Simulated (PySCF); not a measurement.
# CF2I2: NMR shieldings, spin-spin couplings, relativistic core levels

What do calculations give for the NMR shieldings, spin-spin couplings, relativistic core levels of CF2I2 (`FC(F)(I)I`)?

Programs: PySCF 2.14.0, with routines of our own; each step states its level. All values are computed. Atoms count from 0.

## 1. The starting structure

5 atoms, charge 0, multiplicity 1; geometry from: GFN2-xTB.

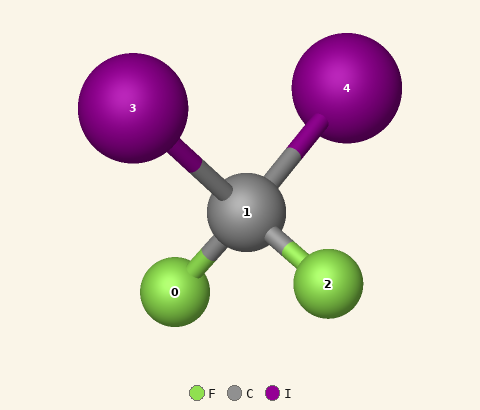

The starting geometry (fluorine green, carbon grey, iodine purple).

## 2. Optimising the geometry at PBE0-D3(BJ)/def2-SVP

The job: settings as JSON, then the geometry in Å.

```
{"job": {"xc": "PBE0", "basis": "def2-SVP", "d3": "d3bj", "grid": 1, "maxiter": 30, "shake": 0.01, "kind": "geom"}, "charge": 0, "multiplicity": 1}
F     -0.011090    -0.999890    -1.046290
C     -0.011540    -0.168830    -0.001750
F     -0.075080    -0.929730     1.076360
I     -1.718340     1.120560    -0.050130
I      1.849620     0.943910    -0.016090
```

Command:

```bash
$ OMP_NUM_THREADS=1 python heavy_run.py task.json out
```

This one command runs all jobs of the session in turn.

The program printed:

```text
step   0  E = -832.77864605  max force = 0.015167
step   1  E = -832.77862503  max force = 0.016280
step   2  E = -832.77924617  max force = 0.007075
step   3  E = -832.77932643  max force = 0.001811
step   4  E = -832.77933272  max force = 0.000457
step   5  E = -832.77933288  max force = 0.000190
optimisation converged
```

Wall time 24 s (1 thread of Intel Xeon 6975P-C, shared host); peak memory 0.41 GiB.

Along the way:

```csv
step,energy from step 0 (eV),largest force component (eV/Å)
0,0.0000,0.7799
1,0.0006,0.8372
2,-0.0163,0.3638
3,-0.0185,0.0931
4,-0.0187,0.0235
5,-0.0187,0.0098
```

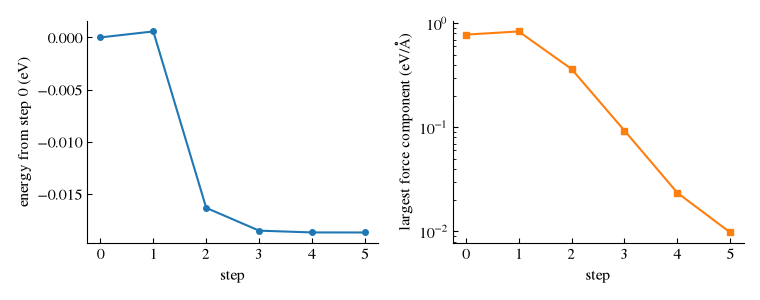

Energy and largest force along the relaxation.

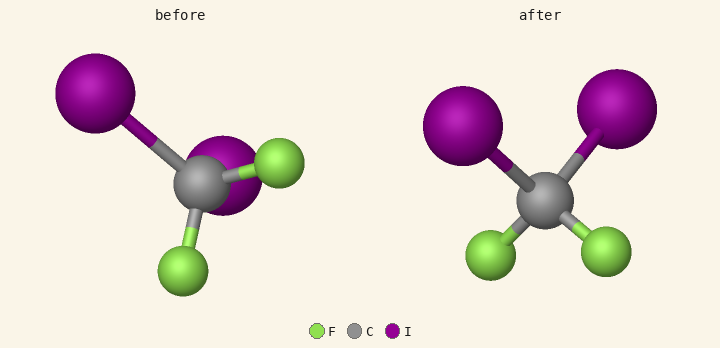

Before and after, at one scale.

Distances of close pairs at the start and the end, largest changes first:

```csv
bond,before (Å),after (Å),change (Å)
C1–I3,2.140,2.173,+0.034
F0–C1,1.335,1.321,-0.014
C1–I4,2.168,2.173,+0.004
C1–F2,1.321,1.320,-0.001
```

The next job starts from the end point, and lists it.

```csv
at the end point,value
point group (found at 0.08 Å tolerance),C2v
"rotational constants (GHz, main isotopes)","2.754, 0.580, 0.522"
dipole moment (D),0.69
```

## 3. NMR shieldings: PBE/pcJ-1 I:dyall-v2z, spin–orbit

The job: settings as JSON, then the geometry in Å.

```
{"job": {"kind": "hnmr", "xc": "PBE", "basis": {"default": "pcJ-1", "I": "dyall-v2z"}, "rel": "so"}, "charge": 0, "multiplicity": 1}
F      0.498677     0.186913    -1.336589
C      0.068602    -0.119397    -0.126224
F      0.211327    -1.420040     0.050512
I     -2.039084     0.390329     0.021342
I      1.281480     0.929233     1.340102
```

Method: PBE/pcJ-1 I:dyall-v2z GIAO NMR shielding, X2C with spin-orbit coupling, screened-nuclear two-electron part, Gaussian nuclei, gas phase.

The program printed:

```text
spin-free SCF
coarse grid: 31832 points
cycle   1  E = -14468.1402049922  dE =  8.702e-02  |g| = 8.472e-01  |ddm| = 2.461e+00
cycle   2  E = -14467.5867317162  dE =  5.535e-01  |g| = 1.915e+00  |ddm| = 1.564e+00
cycle   3  E = -14468.2409187088  dE = -6.542e-01  |g| = 2.011e-01  |ddm| = 1.285e+00
cycle   4  E = -14468.2388326959  dE =  2.086e-03  |g| = 2.244e-01  |ddm| = 4.567e-01
cycle   5  E = -14468.2514434289  dE = -1.261e-02  |g| = 3.096e-02  |ddm| = 2.502e-01
cycle   6  E = -14468.2515804400  dE = -1.370e-04  |g| = 4.279e-03  |ddm| = 3.178e-02
cycle   7  E = -14468.2515817145  dE = -1.274e-06  |g| = 4.612e-04  |ddm| = 3.446e-03
final grid: 62504 points
cycle   8  E = -14468.2534375925  dE = -1.348e-05  |g| = 8.689e-03  |ddm| = 1.435e-03
cycle   9  E = -14468.2534372642  dE =  3.283e-07  |g| = 1.495e-03  |ddm| = 2.173e-03
cycle  10  E = -14468.2534353451  dE =  1.919e-06  |g| = 3.171e-03  |ddm| = 4.696e-03
cycle  11  E = -14468.2534376397  dE = -2.295e-06  |g| = 4.425e-04  |ddm| = 3.590e-03
cycle  12  E = -14468.2534376846  dE = -4.492e-08  |g| = 7.774e-05  |ddm| = 4.204e-04
cycle  13  E = -14468.2534376855  dE = -8.913e-10  |g| = 5.126e-06  |ddm| = 4.317e-05
converged SCF energy = -14468.2534376855
two-component SCF
cycle   1  E = -14466.3860648774  dE = -1.447e+04  |FDS-SDF| = 1.725e+02
cycle   2  E = -14470.7293796859  dE = -4.343e+00  |FDS-SDF| = 1.161e-01
cycle   3  E = -14470.7291988100  dE =  1.809e-04  |FDS-SDF| = 3.762e-02
cycle   4  E = -14470.7284944510  dE =  7.044e-04  |FDS-SDF| = 5.894e-02
cycle   5  E = -14470.7294289422  dE = -9.345e-04  |FDS-SDF| = 1.010e-02
cycle   6  E = -14470.7294419791  dE = -1.304e-05  |FDS-SDF| = 1.141e-03
cycle   7  E = -14470.7294420729  dE = -9.375e-08  |FDS-SDF| = 5.752e-04
cycle   8  E = -14470.7294421219  dE = -4.897e-08  |FDS-SDF| = 4.972e-05
cycle   9  E = -14470.7294421224  dE = -5.093e-10  |FDS-SDF| = 1.141e-05
converged, E = -14470.7294421224

Field gradients (au) and densities at the nuclei (bohr^-3)
atom        Vxx        Vyy        Vzz        centre      nuclear mean
  0 F     -1.3645    -1.4349     2.7994        450.433        450.413
  1 C     -0.0684    -0.1218     0.1903        126.265        126.262
  2 F     -1.3634    -1.4348     2.7982        450.432        450.413
  3 I     -6.3290    -6.3974    12.7264     246309.109     238489.021
  4 I     -6.3277    -6.3958    12.7235     246309.106     238489.018
without picture change
  3 I                           13.7935                    538532.107
  4 I                           13.7904                    538532.099

Core orbital energies (eV)
atom   shell        mean    spread
  3 I  1s       -32915.527   0.000
  3 I  2s        -5085.611   0.000
  3 I  3s        -1026.462   0.000
  3 I  4s         -180.067   0.000
  3 I  5s          -17.855   0.000
  3 I  2p1/2     -4770.610   0.000
  3 I  2p3/2     -4473.652   0.047
  3 I  3p1/2      -896.539   0.000
  3 I  3p3/2      -840.467   0.122
  3 I  4p1/2      -134.753   0.000
  3 I  4p3/2      -123.813   0.303
  3 I  3d3/2      -611.819   0.112
  3 I  3d5/2      -600.184   0.146
  3 I  4d3/2       -51.069   0.342
  3 I  4d5/2       -49.348   0.461
  4 I  1s       -32915.527   0.000
  4 I  2s        -5085.611   0.000
  4 I  3s        -1026.462   0.000
  4 I  4s         -180.067   0.000
  4 I  5s          -17.856   0.000
  4 I  2p1/2     -4770.610   0.000
  4 I  2p3/2     -4473.652   0.047
  4 I  3p1/2      -896.539   0.000
  4 I  3p3/2      -840.467   0.122
  4 I  4p1/2      -134.753   0.000
  4 I  4p3/2      -123.813   0.303
  4 I  3d3/2      -611.819   0.112
  4 I  3d5/2      -600.184   0.146
  4 I  4d3/2       -51.069   0.342
  4 I  4d5/2       -49.348   0.461

vertical triplet (scalar unrestricted SCF): 2.989 eV

Shielding tensors (ppm)
atom      isotropic    diamagn.    paramagn.     s11        s22        s33       span
  0 F       111.77      470.40     -358.63      70.11     116.62     148.59      78.48
  1 C       186.06      238.50      -52.44      38.21     163.33     356.64     318.43
  2 F       112.07      470.39     -358.32      70.20     116.96     149.06      78.86
  3 I      3037.07     5085.54    -2048.46    1217.96    1954.50    5938.76    4720.80
  4 I      3039.17     5085.54    -2046.36    1221.07    1957.44    5939.00    4717.93
```

It took 52 s on 1 thread of Intel Xeon 6975P-C, shared host; peak memory 1.4 GiB.

From this job:

```csv
quantity,value
energy from spin-orbit coupling,-2.4760 Eh
```

Orbitals, density, ELF and potential are computed afterwards from the orbital file.

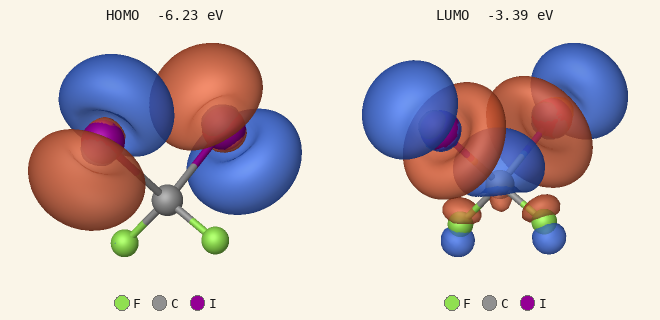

Frontier orbitals at PBE/dyall-v2z+pcJ-1; each surface holds 70 % of the orbital's density, blue and red mark the sign.

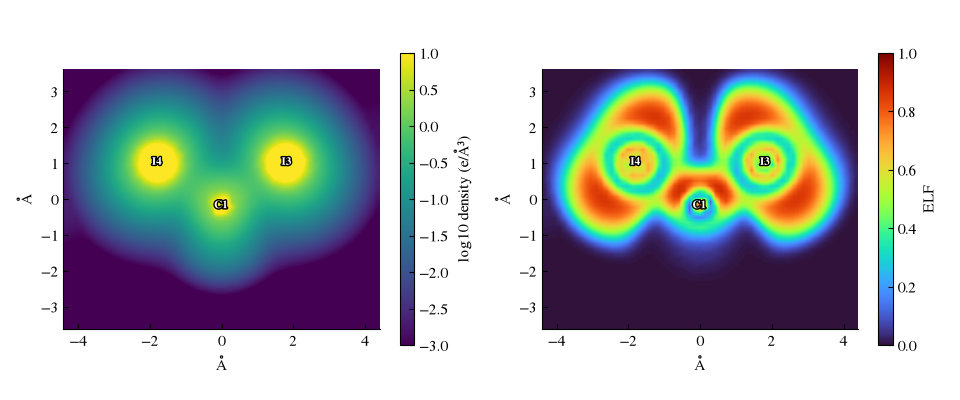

Density (left) and ELF (right) in a plane through or near 3 of the atoms.

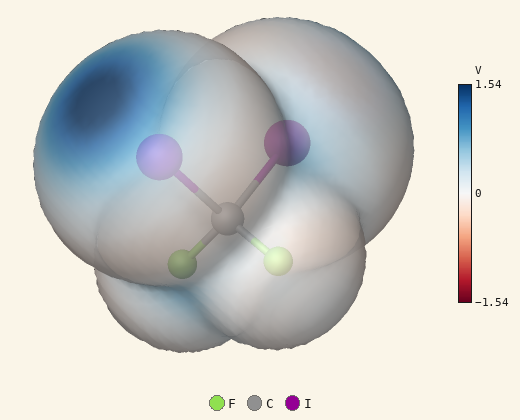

The potential that a unit positive charge feels on the 0.002 e/bohr³ surface, from -0.14 V near F0 to 1.54 V near I4.

## 4. Spin-spin couplings: PBE/pcJ-1 I:dyall-v2z, spin–orbit

The job: settings as JSON, then the geometry in Å.

```
{"job": {"kind": "hj", "xc": "PBE", "basis": {"default": "pcJ-1", "I": "dyall-v2z"}, "rel": "so", "atoms": [3]}, "charge": 0, "multiplicity": 1}
F      0.498677     0.186913    -1.336589
C      0.068602    -0.119397    -0.126224
F      0.211327    -1.420040     0.050512
I     -2.039084     0.390329     0.021342
I      1.281480     0.929233     1.340102
```

Method: PBE/pcJ-1 I:dyall-v2z indirect spin-spin coupling, X2C with spin-orbit coupling, screened-nuclear two-electron part, Gaussian nuclei, gas phase.

The program printed:

```text
spin-free SCF
coarse grid: 31832 points
cycle   1  E = -14468.1402049922  dE =  8.702e-02  |g| = 8.472e-01  |ddm| = 2.461e+00
cycle   2  E = -14467.5867317162  dE =  5.535e-01  |g| = 1.915e+00  |ddm| = 1.564e+00
cycle   3  E = -14468.2409187088  dE = -6.542e-01  |g| = 2.011e-01  |ddm| = 1.285e+00
cycle   4  E = -14468.2388326959  dE =  2.086e-03  |g| = 2.244e-01  |ddm| = 4.567e-01
cycle   5  E = -14468.2514434289  dE = -1.261e-02  |g| = 3.096e-02  |ddm| = 2.502e-01
cycle   6  E = -14468.2515804400  dE = -1.370e-04  |g| = 4.279e-03  |ddm| = 3.178e-02
cycle   7  E = -14468.2515817145  dE = -1.274e-06  |g| = 4.612e-04  |ddm| = 3.446e-03
final grid: 62504 points
cycle   8  E = -14468.2534375925  dE = -1.348e-05  |g| = 8.689e-03  |ddm| = 1.435e-03
cycle   9  E = -14468.2534372642  dE =  3.283e-07  |g| = 1.495e-03  |ddm| = 2.173e-03
cycle  10  E = -14468.2534353451  dE =  1.919e-06  |g| = 3.171e-03  |ddm| = 4.696e-03
cycle  11  E = -14468.2534376397  dE = -2.295e-06  |g| = 4.425e-04  |ddm| = 3.590e-03
cycle  12  E = -14468.2534376846  dE = -4.492e-08  |g| = 7.774e-05  |ddm| = 4.204e-04
cycle  13  E = -14468.2534376855  dE = -8.913e-10  |g| = 5.126e-06  |ddm| = 4.317e-05
converged SCF energy = -14468.2534376855
two-component SCF
cycle   1  E = -14466.3860648774  dE = -1.447e+04  |FDS-SDF| = 1.725e+02
cycle   2  E = -14470.7293796859  dE = -4.343e+00  |FDS-SDF| = 1.161e-01
cycle   3  E = -14470.7291988100  dE =  1.809e-04  |FDS-SDF| = 3.762e-02
cycle   4  E = -14470.7284944510  dE =  7.044e-04  |FDS-SDF| = 5.894e-02
cycle   5  E = -14470.7294289422  dE = -9.345e-04  |FDS-SDF| = 1.010e-02
cycle   6  E = -14470.7294419791  dE = -1.304e-05  |FDS-SDF| = 1.141e-03
cycle   7  E = -14470.7294420729  dE = -9.375e-08  |FDS-SDF| = 5.752e-04
cycle   8  E = -14470.7294421219  dE = -4.897e-08  |FDS-SDF| = 4.972e-05
cycle   9  E = -14470.7294421224  dE = -5.093e-10  |FDS-SDF| = 1.141e-05
converged, E = -14470.7294421224

Indirect spin-spin couplings
  i        j     bonds      J/Hz   K/1e19 T2/J   anisotropy/Hz
  3 127I    0  19F    2      -90.75      -39.84       417.0
  3 127I    1  13C    1     -202.78     -333.18       -97.9
  3 127I    2  19F    2      -90.23      -39.61       412.4
  3 127I    4 127I    2     -282.00     -578.41       741.5
```

Wall time 34 s (1 thread of Intel Xeon 6975P-C, shared host); peak memory 1.2 GiB.

Key values:

```csv
quantity,value
energy from spin-orbit coupling,-2.4760 Eh
```

## 5. Relativistic core levels: PBE/pcJ-1 I:dyall-v2z, spin–orbit

The job: settings as JSON, then the geometry in Å.

```
{"job": {"kind": "hxps", "xc": "PBE", "basis": {"default": "pcJ-1", "I": "dyall-v2z"}, "rel": "so", "holes": [[3, "3d"], [3, "4d"]]}, "charge": 0, "multiplicity": 1}
F      0.498677     0.186913    -1.336589
C      0.068602    -0.119397    -0.126224
F      0.211327    -1.420040     0.050512
I     -2.039084     0.390329     0.021342
I      1.281480     0.929233     1.340102
```

Method: PBE/pcJ-1 I:dyall-v2z core ionisation, delta-SCF with one localised hole, X2C with spin-orbit coupling, screened-nuclear two-electron part, Gaussian nuclei, gas phase.

The program printed:

```text
spin-free SCF
coarse grid: 31832 points
cycle   1  E = -14468.1402049922  dE =  8.702e-02  |g| = 8.472e-01  |ddm| = 2.461e+00
cycle   2  E = -14467.5867317162  dE =  5.535e-01  |g| = 1.915e+00  |ddm| = 1.564e+00
cycle   3  E = -14468.2409187088  dE = -6.542e-01  |g| = 2.011e-01  |ddm| = 1.285e+00
cycle   4  E = -14468.2388326959  dE =  2.086e-03  |g| = 2.244e-01  |ddm| = 4.567e-01
cycle   5  E = -14468.2514434289  dE = -1.261e-02  |g| = 3.096e-02  |ddm| = 2.502e-01
cycle   6  E = -14468.2515804400  dE = -1.370e-04  |g| = 4.279e-03  |ddm| = 3.178e-02
cycle   7  E = -14468.2515817145  dE = -1.274e-06  |g| = 4.612e-04  |ddm| = 3.446e-03
final grid: 62504 points
cycle   8  E = -14468.2534375925  dE = -1.348e-05  |g| = 8.689e-03  |ddm| = 1.435e-03
cycle   9  E = -14468.2534372642  dE =  3.283e-07  |g| = 1.495e-03  |ddm| = 2.173e-03
cycle  10  E = -14468.2534353451  dE =  1.919e-06  |g| = 3.171e-03  |ddm| = 4.696e-03
cycle  11  E = -14468.2534376397  dE = -2.295e-06  |g| = 4.425e-04  |ddm| = 3.590e-03
cycle  12  E = -14468.2534376846  dE = -4.492e-08  |g| = 7.774e-05  |ddm| = 4.204e-04
cycle  13  E = -14468.2534376855  dE = -8.913e-10  |g| = 5.126e-06  |ddm| = 4.317e-05
converged SCF energy = -14468.2534376855
two-component SCF
cycle   1  E = -14466.3860648774  dE = -1.447e+04  |FDS-SDF| = 1.725e+02
cycle   2  E = -14470.7293796859  dE = -4.343e+00  |FDS-SDF| = 1.161e-01
cycle   3  E = -14470.7291988100  dE =  1.809e-04  |FDS-SDF| = 3.762e-02
cycle   4  E = -14470.7284944510  dE =  7.044e-04  |FDS-SDF| = 5.894e-02
cycle   5  E = -14470.7294289422  dE = -9.345e-04  |FDS-SDF| = 1.010e-02
cycle   6  E = -14470.7294419791  dE = -1.304e-05  |FDS-SDF| = 1.141e-03
cycle   7  E = -14470.7294420729  dE = -9.375e-08  |FDS-SDF| = 5.752e-04
cycle   8  E = -14470.7294421219  dE = -4.897e-08  |FDS-SDF| = 4.972e-05
cycle   9  E = -14470.7294421224  dE = -5.093e-10  |FDS-SDF| = 1.141e-05
converged, E = -14470.7294421224

Field gradients (au) and densities at the nuclei (bohr^-3)
atom        Vxx        Vyy        Vzz        centre      nuclear mean
  0 F     -1.3645    -1.4349     2.7994        450.433        450.413
  1 C     -0.0684    -0.1218     0.1903        126.265        126.262
  2 F     -1.3634    -1.4348     2.7982        450.432        450.413
  3 I     -6.3290    -6.3974    12.7264     246309.109     238489.021
  4 I     -6.3277    -6.3958    12.7235     246309.106     238489.018
without picture change
  3 I                           13.7935                    538532.107
  4 I                           13.7904                    538532.099

Core orbital energies (eV)
atom   shell        mean    spread
  3 I  1s       -32915.527   0.000
  3 I  2s        -5085.611   0.000
  3 I  3s        -1026.462   0.000
  3 I  4s         -180.067   0.000
  3 I  5s          -17.855   0.000
  3 I  2p1/2     -4770.610   0.000
  3 I  2p3/2     -4473.652   0.047
  3 I  3p1/2      -896.539   0.000
  3 I  3p3/2      -840.467   0.122
  3 I  4p1/2      -134.753   0.000
  3 I  4p3/2      -123.813   0.303
  3 I  3d3/2      -611.819   0.112
  3 I  3d5/2      -600.184   0.146
  3 I  4d3/2       -51.069   0.342
  3 I  4d5/2       -49.348   0.461
  4 I  1s       -32915.527   0.000
  4 I  2s        -5085.611   0.000
  4 I  3s        -1026.462   0.000
  4 I  4s         -180.067   0.000
  4 I  5s          -17.856   0.000
  4 I  2p1/2     -4770.610   0.000
  4 I  2p3/2     -4473.652   0.047
  4 I  3p1/2      -896.539   0.000
  4 I  3p3/2      -840.467   0.122
  4 I  4p1/2      -134.753   0.000
  4 I  4p3/2      -123.813   0.303
  4 I  3d3/2      -611.819   0.112
  4 I  3d5/2      -600.184   0.146
  4 I  4d3/2       -51.069   0.342
  4 I  4d5/2       -49.348   0.461

hole in 3d5/2 of atom 3
cycle   1  E = -14447.1317994339  dE = -1.445e+04  |FDS-SDF| = 4.827e+00
cycle   2  E = -14446.7717695910  dE =  3.600e-01  |FDS-SDF| = 4.324e+00
cycle   3  E = -14447.6775138897  dE = -9.057e-01  |FDS-SDF| = 8.435e-01
cycle   4  E = -14447.7872922784  dE = -1.098e-01  |FDS-SDF| = 5.110e-01
cycle   5  E = -14447.8320647639  dE = -4.477e-02  |FDS-SDF| = 1.888e-01
cycle   6  E = -14447.8403759091  dE = -8.311e-03  |FDS-SDF| = 6.657e-02
cycle   7  E = -14447.8413961954  dE = -1.020e-03  |FDS-SDF| = 2.510e-02
cycle   8  E = -14447.8415381132  dE = -1.419e-04  |FDS-SDF| = 4.869e-03
cycle   9  E = -14447.8415421013  dE = -3.988e-06  |FDS-SDF| = 1.075e-03
cycle  10  E = -14447.8415423988  dE = -2.975e-07  |FDS-SDF| = 1.701e-04
cycle  11  E = -14447.8415424086  dE = -9.812e-09  |FDS-SDF| = 5.553e-05
converged, E = -14447.8415424086
hole in 4d5/2 of atom 3
cycle   1  E = -14468.4333038032  dE = -1.447e+04  |FDS-SDF| = 1.275e+00
cycle   2  E = -14468.0956635728  dE =  3.376e-01  |FDS-SDF| = 1.856e+00
cycle   3  E = -14468.5951552524  dE = -4.995e-01  |FDS-SDF| = 5.117e-01
cycle   4  E = -14468.6412961157  dE = -4.614e-02  |FDS-SDF| = 2.039e-01
cycle   5  E = -14468.6481297572  dE = -6.834e-03  |FDS-SDF| = 9.802e-02
cycle   6  E = -14468.6505784203  dE = -2.449e-03  |FDS-SDF| = 2.862e-02
cycle   7  E = -14468.6507358627  dE = -1.574e-04  |FDS-SDF| = 1.387e-02
cycle   8  E = -14468.6507750502  dE = -3.919e-05  |FDS-SDF| = 1.759e-03
cycle   9  E = -14468.6507755547  dE = -5.045e-07  |FDS-SDF| = 4.106e-04
cycle  10  E = -14468.6507755873  dE = -3.250e-08  |FDS-SDF| = 1.354e-04
converged, E = -14468.6507755873

Core binding energies (eV)
atom   line    delta-SCF   -orbital   splitting
  3 I  3d5/2     622.771     600.18    11.635
  3 I  4d5/2      56.458      49.35     1.722
```

Run time: 44 s. Hardware: 1 thread of Intel Xeon 6975P-C, shared host; peak memory 1.2 GiB.

Key values:

```csv
quantity,value
energy from spin-orbit coupling,-2.4760 Eh
```

## 6. NMR shieldings: PBE/pcJ-1 I:dyall-v2z, non-relativistic

The job: settings as JSON, then the geometry in Å.

```
{"job": {"kind": "hnmr", "xc": "PBE", "basis": {"default": "pcJ-1", "I": "dyall-v2z"}, "rel": "nr"}, "charge": 0, "multiplicity": 1}
F      0.498677     0.186913    -1.336589
C      0.068602    -0.119397    -0.126224
F      0.211327    -1.420040     0.050512
I     -2.039084     0.390329     0.021342
I      1.281480     0.929233     1.340102
```

Level: PBE/pcJ-1 I:dyall-v2z GIAO NMR shielding, non-relativistic, Gaussian nuclei, gas phase.

The program printed:

```text
non-relativistic SCF
coarse grid: 31832 points
cycle   1  E = -14076.8501492530  dE = -4.892e+02  |g| = 1.377e+01  |ddm| = 4.162e+00
cycle   2  E = -14076.6828600915  dE =  1.673e-01  |g| = 4.234e+00  |ddm| = 2.229e+00
cycle   3  E = -14076.4277961048  dE =  2.551e-01  |g| = 2.763e+00  |ddm| = 2.862e+00
cycle   4  E = -14077.1687950585  dE = -7.410e-01  |g| = 1.251e+00  |ddm| = 2.279e+00
cycle   5  E = -14077.4364485861  dE = -2.677e-01  |g| = 3.427e-01  |ddm| = 1.130e+00
cycle   6  E = -14077.4485606338  dE = -1.211e-02  |g| = 2.179e-01  |ddm| = 5.770e-01
cycle   7  E = -14077.4612642153  dE = -1.270e-02  |g| = 3.334e-02  |ddm| = 2.703e-01
cycle   8  E = -14077.4614243058  dE = -1.601e-04  |g| = 5.004e-03  |ddm| = 3.311e-02
cycle   9  E = -14077.4614308768  dE = -6.571e-06  |g| = 8.580e-04  |ddm| = 7.651e-03
final grid: 62504 points
cycle  10  E = -14077.4618308505  dE = -2.674e-08  |g| = 1.274e-03  |ddm| = 2.319e-03
cycle  11  E = -14077.4618306659  dE =  1.845e-07  |g| = 1.337e-03  |ddm| = 2.479e-03
cycle  12  E = -14077.4618309923  dE = -3.263e-07  |g| = 6.232e-04  |ddm| = 1.647e-03
cycle  13  E = -14077.4618310560  dE = -6.374e-08  |g| = 2.992e-04  |ddm| = 8.968e-04
cycle  14  E = -14077.4618310821  dE = -2.605e-08  |g| = 7.349e-05  |ddm| = 4.302e-04
cycle  15  E = -14077.4618310830  dE = -9.568e-10  |g| = 1.590e-05  |ddm| = 7.190e-05
converged SCF energy = -14077.4618310830
check of the scalar solution
cycle   1  E = -14077.4618310830  dE = -1.408e+04  |FDS-SDF| = 1.590e-05
cycle   2  E = -14077.4618310830  dE =  6.366e-11  |FDS-SDF| = 2.774e-05
converged, E = -14077.4618310830

Field gradients (au) and densities at the nuclei (bohr^-3)
atom        Vxx        Vyy        Vzz        centre      nuclear mean
  0 F     -1.3900    -1.4277     2.8177        445.640        445.614
  1 C     -0.0554    -0.1288     0.1842        125.657        125.655
  2 F     -1.3888    -1.4277     2.8165        445.640        445.614
  3 I     -5.4988    -5.6046    11.1034     104154.967     103778.604
  4 I     -5.4975    -5.6031    11.1006     104154.966     103778.603

Core orbital energies (eV)
atom   shell        mean    spread
  3 I  1s       -31645.995   0.000
  3 I  2s        -4767.597   0.000
  3 I  3s         -959.932   0.000
  3 I  4s         -166.744   0.000
  3 I  5s          -16.698   0.000
  3 I  2p        -4480.303   0.069
  3 I  3p         -839.120   0.183
  3 I  4p         -124.497   0.458
  3 I  3d         -614.585   0.160
  3 I  4d          -52.536   0.505
  4 I  1s       -31645.994   0.000
  4 I  2s        -4767.597   0.000
  4 I  3s         -959.932   0.000
  4 I  4s         -166.744   0.000
  4 I  5s          -16.700   0.000
  4 I  2p        -4480.303   0.069
  4 I  3p         -839.120   0.183
  4 I  4p         -124.497   0.458
  4 I  3d         -614.585   0.160
  4 I  4d          -52.536   0.505

Shielding tensors (ppm)
atom      isotropic    diamagn.    paramagn.     s11        s22        s33       span
  0 F       105.62      473.45     -367.83      61.04     100.11     155.71      94.66
  1 C        16.23      238.69     -222.46       1.78      16.63      30.28      28.51
  2 F       105.92      473.44     -367.51      61.27     100.44     156.05      94.78
  3 I      1762.69     5502.61    -3739.92    -339.49     423.93    5203.64    5543.13
  4 I      1765.08     5502.62    -3737.54    -335.71     427.63    5203.32    5539.03
```

Run time: 12 s. Hardware: 1 thread of Intel Xeon 6975P-C, shared host; peak memory 1.1 GiB.

(Part 1 of 2 ends here.)
